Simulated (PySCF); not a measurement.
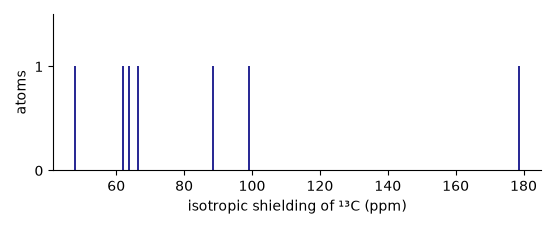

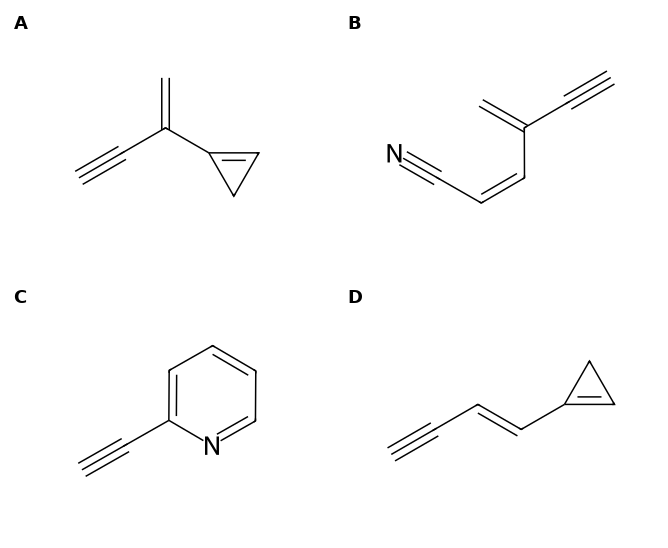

The sticks are computed shieldings of one of the molecules, for one fixed geometry (GFN2-xTB) with near-equal lines merged to their mean. Low shielding means a high chemical shift. Method: GIAO PBE0/pcSseg-1 NMR shielding, non-relativistic, gas phase (PySCF 2.14.0).

### Which molecule gives this pattern?

D, `C#C/C=C/C1=CC1`. Its 7 C atoms give lines at 48.0, 61.9, 63.7, 66.4, 88.4, 99.2, 178.6 ppm.

Cost: 4 timed runs behind this (PBE0/pcSseg-1 NMR shielding; inputs of 13 atoms) took 13 to 17 s of wall time each, on one thread (processor not recorded).
